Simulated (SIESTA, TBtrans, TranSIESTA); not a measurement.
# Green-function transport: Sn chain with one H atom in line, part 4 of 5

Aim: the current through Sn chain with one H atom in line as the bias grows, with the potential solved under bias. The current runs along the third cell vector; the first and last atoms are layers of the leads.

SIESTA 5.4.2, TranSIESTA 5.4.2 and TBtrans 5.4.2; PBE, numerical atomic orbitals (SZP), PseudoDojo norm-conserving files converted to PSML; Green functions with half-infinite leads (the session's first sound run).

So far, transmission at the Fermi level: step 4 (transmission at zero bias) 2.85; step 8 (bias 0.4 V) 2.82; step 10 (bias 0.6 V) 2.77; step 11 (bias 0.8 V) 2.62; step 12 (bias 1 V) 2.30.

### Step 14. Self-consistent junction under bias, case bias reversed, bias -0.2 V

This step: PBE, numerical atomic orbitals (SZP), PseudoDojo norm-conserving files converted to PSML; open system by non-equilibrium Green functions (TranSIESTA 5.4.2).

The bias is reversed, starting again from a zero-bias density: -0.2 V.

The input, DEV.fdf:

```
SystemLabel DEV
NumberOfAtoms 11
NumberOfSpecies 2
%block ChemicalSpeciesLabel
  1 50 Sn
  2 1 H
%endblock ChemicalSpeciesLabel
LatticeConstant 1.0 Ang
%block LatticeVectors
  9.000000 0.000000 0.000000
  0.000000 9.000000 0.000000
  0.000000 0.000000 27.976800
%endblock LatticeVectors
AtomicCoordinatesFormat Ang
%block AtomicCoordinatesAndAtomicSpecies
  4.500000 4.500000 1.375000 1
  4.500000 4.500000 4.125000 1
  4.500000 4.500000 6.875000 1
  4.500000 4.500000 9.625000 1
  4.500000 4.500000 12.375000 1
  4.500000 4.500000 13.988400 2
  4.500000 4.500000 15.601800 1
  4.500000 4.500000 18.351800 1
  4.500000 4.500000 21.101800 1
  4.500000 4.500000 23.851800 1
  4.500000 4.500000 26.601800 1
%endblock AtomicCoordinatesAndAtomicSpecies
XC.Functional GGA
XC.Authors PBE
PAO.BasisSize SZP
PAO.EnergyShift 0.01 Ry
PAO.SplitNorm 0.15
Mesh.Cutoff 250 Ry
ElectronicTemperature 300 K
Spin non-polarized
MaxSCFIterations 120
SCF.MustConverge true
SCF.DM.Tolerance 0.002
SCF.H.Tolerance 0.03 eV
TS.SCF.DM.Tolerance 0.0001
TS.SCF.H.Tolerance 3.675e-04 Ry
SCF.Mixer.Method Pulay
SCF.Mixer.Weight 0.1
SCF.Mixer.History 4
WriteMullikenPop 1
%block kgrid.MonkhorstPack
  1 0 0 0.0
  0 1 0 0.0
  0 0 6 0.0
%endblock kgrid.MonkhorstPack
%block TS.Elecs
  Left
  Right
%endblock TS.Elecs
%block TS.Elec.Left
  HS ELEC.TSHS
  DM-init bulk
  chemical-potential Left
  semi-inf-direction -A3
  electrode-position 1
  bulk true
  Eta 0.0001 eV
  Out-of-core true
  tbt.Out-of-core false
%endblock TS.Elec.Left
%block TS.Elec.Right
  HS ELEC.TSHS
  DM-init bulk
  chemical-potential Right
  semi-inf-direction +A3
  electrode-position end -1
  bulk true
  Eta 0.0001 eV
  Out-of-core true
  tbt.Out-of-core false
%endblock TS.Elec.Right
%block TS.ChemPots
  Left
  Right
%endblock TS.ChemPots
%block TS.ChemPot.Left
  mu V/2
  contour.eq
    begin
      C-Left
      T-Left
    end
%endblock TS.ChemPot.Left
%block TS.Contour.C-Left
  part circle
  from -50.0 eV + V/2 to -10 kT + V/2
  points 25
  method g-legendre
%endblock TS.Contour.C-Left
%block TS.Contour.T-Left
  part tail
  from prev to inf
  points 10
  method g-fermi
%endblock TS.Contour.T-Left
%block TS.ChemPot.Right
  mu -V/2
  contour.eq
    begin
      C-Right
      T-Right
    end
%endblock TS.ChemPot.Right
%block TS.Contour.C-Right
  part circle
  from -50.0 eV - V/2 to -10 kT - V/2
  points 25
  method g-legendre
%endblock TS.Contour.C-Right
%block TS.Contour.T-Right
  part tail
  from prev to inf
  points 10
  method g-fermi
%endblock TS.Contour.T-Right
TS.Elecs.Neglect.Principal true
TS.Contours.Eq.Pole 2.5 eV
%block TS.Contours.nEq
  neq
%endblock TS.Contours.nEq
%block TS.Contour.nEq.neq
  part line
  from -|V|/2 - 5 kT to |V|/2 + 5 kT
  delta 0.02 eV
  method mid-rule
%endblock TS.Contour.nEq.neq
SaveElectrostaticPotential true
DM.UseSaveDM true
SolutionMethod transiesta
TS.Voltage -0.2 eV
TS.SCF.dQ.Converge false
TS.Contours.nEq.Eta 0.005 eV
```

Started as:

```console
$ OMP_NUM_THREADS=1 mpirun -n 2 siesta DEV.fdf > reverse.scf-0.2.out
```

What it wrote:

```text
[...]
initatomlists: Number of atoms, orbitals, and projectors:     11   144   185
siesta: k-grid: Number of k-points = 4
ts: Voltage                                         =   -0.2000 Volts
Attempting to read DM, EDM from TSDE file... Succeeded...
InitMesh: MESH = 90 x 90 x 270 = 2187000
[...]
iscf     Eharris(eV)        E_KS(eV)     FreeEng(eV)     dDmax    Ef(eV) dHmax(eV)
[...]
ts-scf:    5   -25452.244898   -25452.241749   -25452.241749  0.002336 -4.339124  0.021081
ts-q:    56.161    41.129     0.860    41.129     0.847 -0.326E-02
[...]
ts-q:    56.160    41.129     0.860    41.129     0.847 -0.365E-02
ts-scf:    8   -25452.234737   -25452.237542   -25452.237542  0.000093 -4.339124  0.004112
[...]
SCF Convergence by DM+H criterion
max |DM_out - DM_in|         :     0.0000925170
max |H_out - H_in|      (eV) :     0.0041117340
     Q(TS) - Q(dev)          :    -0.0036514112
SCF cycle converged after 8 iterations
Total charge                  [Q]  :    140.99635
Excess charge                [dQ]  : -3.65141E-03
siesta:         Total =  -21430.024177
siesta:         Fermi =      -4.339124
dhscf: Vacuum level (max, mean) =    0.144273    0.011794 eV
Job completed
```

Wall time 13 s (2 MPI ranks of Arm Neoverse V2, shared host); peak memory 0.66 GiB.

The potential energy less that at 0 V, bias -0.2 V oscillates, so the rows of the table below give means over windows of 2 Å about each position, cut where the curve ends. Its maxima inside the range that stand out by 2 % of the span (Å: eV): 5.1: -0.0758, 9.7: -0.00933, 15.7: 0.0189, 20.8: 0.0806. Its minima: 7.1: -0.0881, 12.3: -0.0271, 18.2: 0.00121, 22.6: 0.0722.

Electrostatic, mean over the points within 1.5 Å of the atoms' projections. Potential energy less that at 0 V, bias -0.2 V against z; means over each step:

```csv
z (Å),"potential energy less that at 0 V, bias -0.2 V (eV)"
0,-0.0969
2,-0.0881
4,-0.0785
6,-0.0800
8,-0.0648
10,-0.0139
12,-0.0236
14,-0.00741
16,0.0160
18,0.00666
20,0.0568
22,0.0747
24,0.0769
26,0.0883
```

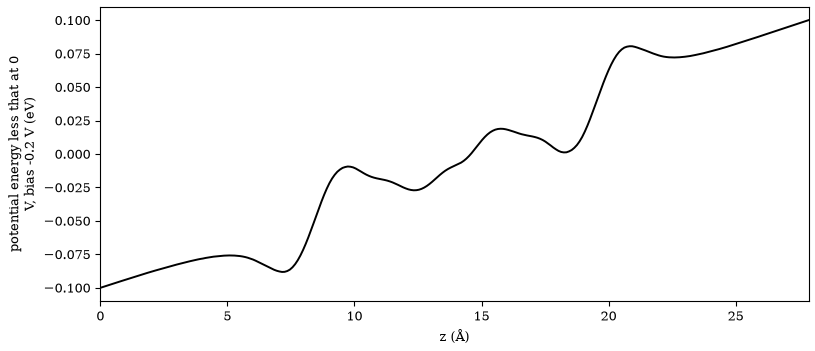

Potential energy less that at 0 V, bias -0.2 V against z.

The open region is not held to a fixed charge; it ends 0.0037 electron under neutrality, which is small. Over a third of the bias falls in the electrode layers or within 2 Å of them; a longer scattering region was not tried.

### Step 15. Transmission and current under bias, case bias reversed, bias -0.2 V

This step: PBE, numerical atomic orbitals (SZP), PseudoDojo norm-conserving files converted to PSML; open system by non-equilibrium Green functions (TBtrans 5.4.2).

The input, TBT.fdf:

```
TS.Voltage -0.2 eV
%block TBT.k
  1 0 0 0.0
  0 1 0 0.0
  0 0 1 0.0
%endblock TBT.k
%block TBT.Contour.line
  from -2.0125 eV to 2.0125 eV
  delta 0.025 eV
  method mid-rule
%endblock TBT.Contour.line
TBT.T.Bulk true
TBT.DOS.Gf true
TBT.T.Eig 3
TBT.Elecs.Eta 0.0001 eV
TBT.DOS.A true
TBT.Current.Orb true
%include DEV.fdf
```

Started as:

```console
$ OMP_NUM_THREADS=1 mpirun -n 2 tbtrans TBT.fdf > reverse.tbt-0.2.out
```

What it wrote:

```text
[set-up: chosen lines alone; mixer, timer, moment and ruler lines and repeats of a warning are left out throughout]
                           *  WELCOME TO TBtrans  *
reinit: Reading from file TBT.fdf
reinit: System Label: DEV
tbt: Number of transport k-points = 1
tbt: Electronic temperature (reference)             =  300.0000 K
tbt: Voltage                                        =   -0.2000 Volts
tbt:           >> Electrodes <<
tbt: >> Left
tbt:   Chemical shift                               =   -0.100000 eV
tbt:   Electronic temperature                       =  300.000000 K
[...]
tbt:   Chemical shift                               =    0.100000 eV
tbt:   Electronic temperature                       =  300.000000 K
tbt:   Electrode self-energy imaginary Eta          =  0.1000E-03 eV
ts:              >> TBtrans contour <<
 Left principal cell is perfect!
 Right principal cell is perfect!
Region (5): [A]-device
  [ 4 -- 8 ]
  [ 1 -- 3 ]
  [ 4 -- 5 ]
  [ 9 -- 11 ]
  [ 7 -- 8 ]
Region (2): [TRI] device region
tbt: [memory] sum of electrode and sparse: 471.094 kB
tbt: Estimated file size of DEV.TBT.nc: 2.120 MB
[...]
Currents (ensure entire Fermi function window):
Left -> Right, V [V] / I [A]: -.200000     V / -.220187E-04 A
Left -> Right, V [V] / P [W]: -.200000     V / -.219702E-05 W
```

Run time: 1.5 s. Hardware: 2 MPI ranks; peak memory 0.2 GiB.

One spin; bias -0.2 V. The transmission by energy, zero at the mean Fermi level:

```csv
energy (eV),transmission
-2.000,0.790
-1.800,0.829
-1.600,0.857
-1.400,0.877
-1.200,0.893
-1.000,0.906
-0.800,0.917
-0.675,2.91
-0.600,2.84
-0.400,2.85
-0.200,2.86
0.000,2.84
0.200,2.82
0.400,2.79
0.600,2.76
0.800,2.72
1.000,2.69
1.200,2.66
1.400,2.63
1.600,2.60
1.800,2.57
2.000,2.53
```

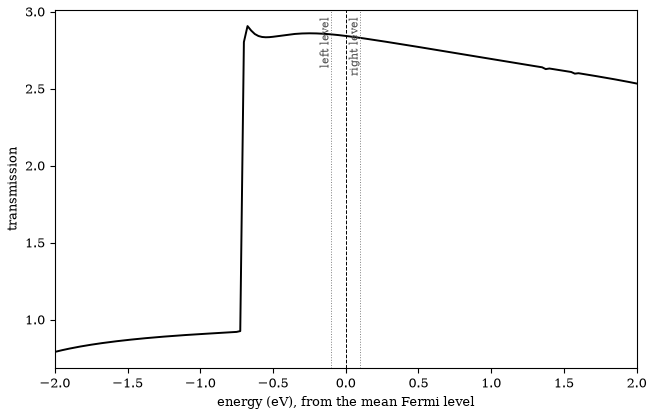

Transmission, plotted against energy.

The current is -44.0 μA for both spins, so I/V is 2.84 G0. TBtrans prints one spin, half of that. By hand: Landauer's sum over the window from -0.1 to 0.1 eV: T at five even points is 2.85, 2.85, 2.84, 2.84, 2.83, Simpson's rule gives a mean of 2.84, and I ≈ 77.48 µS × 2.84 × -0.2 V = -44.0 μA, with sharp Fermi edges.

### Step 16. Transmission and current under bias, case bias reversed, bias -0.4 V

The self-consistent run for this step, of the same form as before, is left out; it ended after 9 cycles with 0.0077 electron out of balance.

TBT.fdf: that of step 15 with these lines changed.

```diff
@@ -1,2 +1,2 @@
-TS.Voltage -0.2 eV
+TS.Voltage -0.4 eV
 %block TBT.k
```

Started as:

```console
$ OMP_NUM_THREADS=1 mpirun -n 2 tbtrans TBT.fdf > reverse.tbt-0.4.out
```

What it wrote:

```text
[set-up: chosen lines alone; mixer, timer, moment and ruler lines and repeats of a warning are left out throughout]
                           *  WELCOME TO TBtrans  *
reinit: Reading from file TBT.fdf
reinit: System Label: DEV
tbt: Number of transport k-points = 1
tbt: Electronic temperature (reference)             =  300.0000 K
tbt: Voltage                                        =   -0.4000 Volts
tbt:           >> Electrodes <<
tbt: >> Left
tbt:   Chemical shift                               =   -0.200000 eV
tbt:   Electronic temperature                       =  300.000000 K
[...]
tbt:   Chemical shift                               =    0.200000 eV
tbt:   Electronic temperature                       =  300.000000 K
tbt:   Electrode self-energy imaginary Eta          =  0.1000E-03 eV
ts:              >> TBtrans contour <<
 Left principal cell is perfect!
 Right principal cell is perfect!
Region (5): [A]-device
  [ 4 -- 8 ]
  [ 1 -- 3 ]
  [ 4 -- 5 ]
  [ 9 -- 11 ]
  [ 7 -- 8 ]
Region (2): [TRI] device region
tbt: [memory] sum of electrode and sparse: 471.094 kB
tbt: Estimated file size of DEV.TBT.nc: 2.120 MB
[...]
Currents (ensure entire Fermi function window):
Left -> Right, V [V] / I [A]: -.400000     V / -.436867E-04 A
Left -> Right, V [V] / P [W]: -.400000     V / -.870697E-05 W
```

Run time: 1.5 s. Hardware: 2 MPI ranks; peak memory 0.21 GiB.

One spin; bias -0.4 V. The transmission by energy, zero at the mean Fermi level:

```csv
energy (eV),transmission
-2.0000,0.784
-1.7500,0.835
-1.5000,0.867
-1.2500,0.890
-1.0000,0.907
-0.7500,0.920
-0.5000,2.76
-0.2500,2.84
-0.2000,2.84
0.0000,2.82
0.2500,2.79
0.5000,2.76
0.7500,2.73
1.0000,2.70
1.2500,2.66
1.5000,2.62
1.7500,2.57
2.0000,2.53
```

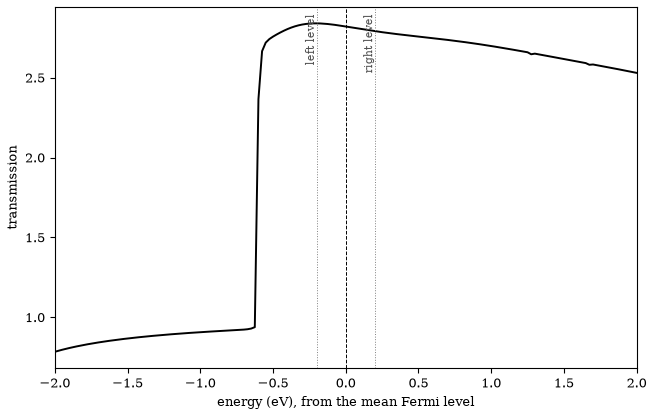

Transmission against energy.

The current is -87.4 μA for both spins, so I/V is 2.82 G0. TBtrans prints one spin, half of that.

### Step 17. The open system under bias, case bias reversed, bias -0.6 V

This step: PBE, numerical atomic orbitals (SZP), PseudoDojo norm-conserving files converted to PSML; open system by non-equilibrium Green functions (TranSIESTA 5.4.2).

The bias moves on to -0.6 V from the last converged density.

DEV.fdf: that of step 14 with these lines changed.

```diff
@@ -134,3 +134,3 @@
 SolutionMethod transiesta
-TS.Voltage -0.2 eV
+TS.Voltage -0.6 eV
 TS.SCF.dQ.Converge false
```

Started as:

```console
$ OMP_NUM_THREADS=1 mpirun -n 2 siesta DEV.fdf > reverse.scf-0.6.out
```

What it wrote:

```text
[...]
initatomlists: Number of atoms, orbitals, and projectors:     11   144   185
siesta: k-grid: Number of k-points = 4
ts: Voltage                                         =   -0.6000 Volts
Attempting to read DM, EDM from TSDE file... Succeeded...
InitMesh: MESH = 90 x 90 x 270 = 2187000
[...]
iscf     Eharris(eV)        E_KS(eV)     FreeEng(eV)     dDmax    Ef(eV) dHmax(eV)
[...]
ts-scf:    8   -25451.994956   -25452.001927   -25452.001927  0.000476 -4.339124  0.009597
ts-q:    56.174    41.129     0.862    41.129     0.818 -0.165E-01
[...]
ts-q:    56.174    41.129     0.862    41.129     0.817 -0.166E-01
ts-scf:   11   -25452.005316   -25452.005550   -25452.005550  0.000099 -4.339124  0.004423
[...]
SCF Convergence by DM+H criterion
max |DM_out - DM_in|         :     0.0000994943
max |H_out - H_in|      (eV) :     0.0044225509
     Q(TS) - Q(dev)          :    -0.0166079734
SCF cycle converged after 11 iterations
Total charge                  [Q]  :    140.98339
Excess charge                [dQ]  : -1.66080E-02
siesta:         Total =  -21429.792186
siesta:         Fermi =      -4.339124
dhscf: Vacuum level (max, mean) =    0.344300   -0.003596 eV
Job completed
```

Run time: 16 s. Hardware: 2 MPI ranks; peak memory 0.64 GiB.

The potential energy less that at 0 V, bias -0.6 V oscillates, so the rows of the table below give means over windows of 2 Å about each position, cut where the curve ends. Its maxima inside the range that stand out by 2 % of the span (Å: eV): 5.0: -0.231, 9.8: -0.0531, 15.9: 0.0708. Its minima: 7.1: -0.271, 12.4: -0.111, 18.3: -0.0183.

Electrostatic, mean over the points within 1.5 Å of the atoms' projections. Table of potential energy less that at 0 V, bias -0.6 V by z; means over each step:

```csv
z (Å),"potential energy less that at 0 V, bias -0.6 V (eV)"
0,-0.290
2,-0.264
4,-0.237
6,-0.245
8,-0.208
10,-0.0649
12,-0.0974
14,-0.0479
16,0.0596
18,0.00681
20,0.130
22,0.197
24,0.218
26,0.261
```

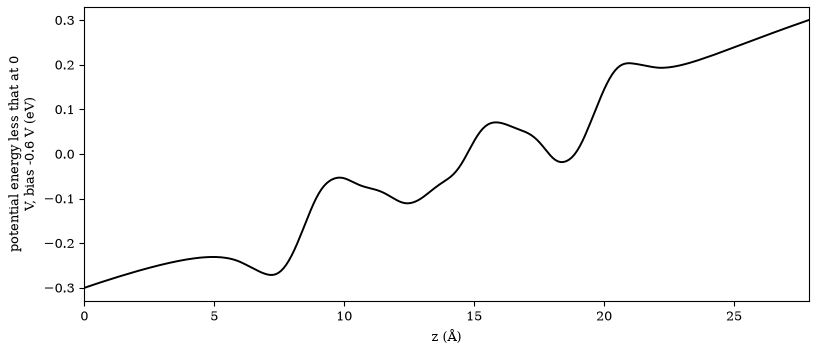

Potential energy less that at 0 V, bias -0.6 V, plotted against z.

The open region is not held to a fixed charge; it ends 0.017 electron under neutrality, which is small. Over a third of the bias falls in the electrode layers or within 2 Å of them; a longer scattering region was not tried.

### Step 18. Transmission and current under bias, case bias reversed, bias -0.6 V

This step: PBE, numerical atomic orbitals (SZP), PseudoDojo norm-conserving files converted to PSML; open system by non-equilibrium Green functions (TBtrans 5.4.2).

TBT.fdf: that of step 16 with these lines changed.

```diff
@@ -1,2 +1,2 @@
-TS.Voltage -0.4 eV
+TS.Voltage -0.6 eV
 %block TBT.k
```

Started as:

```console
$ OMP_NUM_THREADS=1 mpirun -n 2 tbtrans TBT.fdf > reverse.tbt-0.6.out
```

What it wrote:

```text
[set-up: chosen lines alone; mixer, timer, moment and ruler lines and repeats of a warning are left out throughout]
                           *  WELCOME TO TBtrans  *
reinit: Reading from file TBT.fdf
reinit: System Label: DEV
tbt: Number of transport k-points = 1
tbt: Electronic temperature (reference)             =  300.0000 K
tbt: Voltage                                        =   -0.6000 Volts
tbt:           >> Electrodes <<
tbt: >> Left
tbt:   Chemical shift                               =   -0.300000 eV
tbt:   Electronic temperature                       =  300.000000 K
[...]
tbt:   Chemical shift                               =    0.300000 eV
tbt:   Electronic temperature                       =  300.000000 K
tbt:   Electrode self-energy imaginary Eta          =  0.1000E-03 eV
ts:              >> TBtrans contour <<
 Left principal cell is perfect!
 Right principal cell is perfect!
Region (5): [A]-device
  [ 4 -- 8 ]
  [ 1 -- 3 ]
  [ 4 -- 5 ]
  [ 9 -- 11 ]
  [ 7 -- 8 ]
Region (2): [TRI] device region
tbt: [memory] sum of electrode and sparse: 471.094 kB
tbt: Estimated file size of DEV.TBT.nc: 2.120 MB
[...]
Currents (ensure entire Fermi function window):
Left -> Right, V [V] / I [A]: -.600000     V / -.642913E-04 A
Left -> Right, V [V] / P [W]: -.600000     V / -.192146E-04 W
```

Run time: 1.5 s. Hardware: 2 MPI ranks; peak memory 0.21 GiB.

One spin; bias -0.6 V. Table of transmission by energy, zero at the mean Fermi level:

```csv
energy (eV),transmission
-2.000,0.773
-1.800,0.823
-1.600,0.855
-1.400,0.878
-1.200,0.895
-1.000,0.908
-0.800,0.919
-0.600,0.931
-0.400,2.68
-0.200,2.79
0.000,2.77
0.200,2.74
0.400,2.73
0.600,2.74
0.800,2.73
1.000,2.71
1.200,2.68
1.400,2.64
1.600,2.60
1.800,2.56
2.000,2.53
```

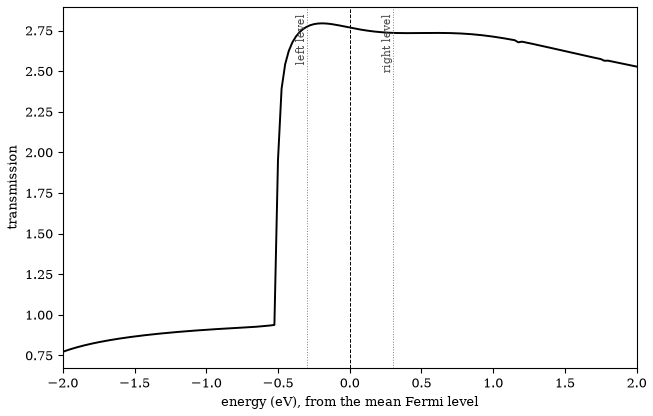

Transmission, plotted against energy.

The current is -129 μA for both spins, so I/V is 2.77 G0. TBtrans prints one spin, half of that.

### Step 19. Comparing the runs

The series side by side:

```csv
bias (V),"current (A, both spins)"
-0.6,-1.29e-4
-0.4,-8.74e-5
-0.2,-4.40e-5
0.2,4.40e-5
0.4,8.74e-5
0.6,1.29e-4
0.8,1.60e-4
1,1.61e-4
```

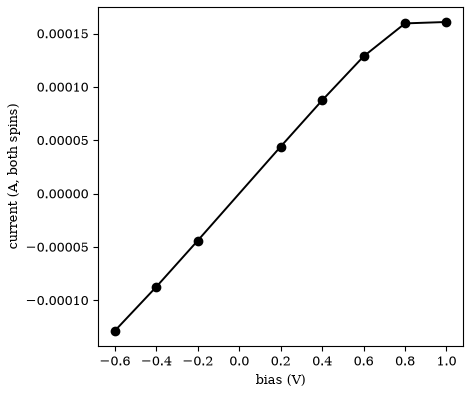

The series as plots.

[end of part 4 of 5]

[Logs are printed without paths, hosts, clocks, repeated set-up lines and the standing remarks that a program may print on its own settings, such as how far it seeks lower states.]

[Hosts, paths, dates, database ids (printed as entryN), source tags and the programs' standing remarks are cut or masked in the printed files.]

[The hand estimate by Mott's formula is printed only where it lies within 25 % of the full integral.]
